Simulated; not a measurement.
# 1T-CrSe₂ monolayer: electron bands by spin

1T-CrSe₂ monolayer; a = 3.407 Å in the plane. Calculated with the PBE functional (a plane-wave cutoff of 420 eV and 18 × 18 × 1 k-points). The cell of 3 atoms carries a moment of 2.16 μB. Zero is the Fermi level, the same for both spins.

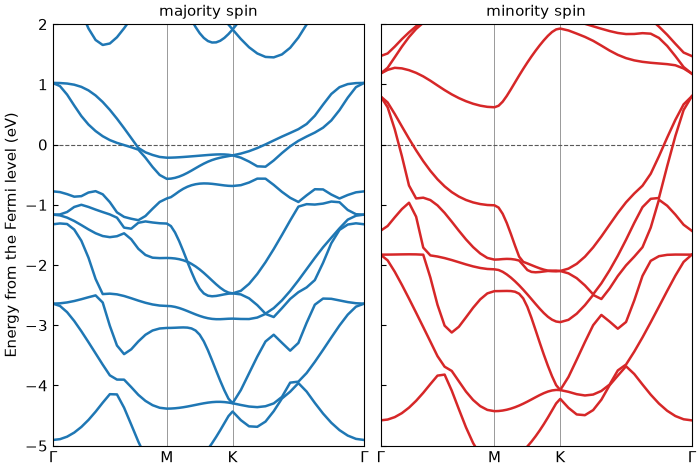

Two majority bands cross the Fermi level. Two minority bands cross the Fermi level. The bands are those of this one magnetic state; whether another order of the moments lies lower isn't tested here. Spin–orbit coupling isn't included.

Run time: 42 s on 2 threads of Arm Neoverse V1, shared host (SCF, bands and DOS, PBE-D3(BJ), spin-polarised, CrSe2, 3 atoms, k-mesh 18×18×1, cutoff 420 eV).
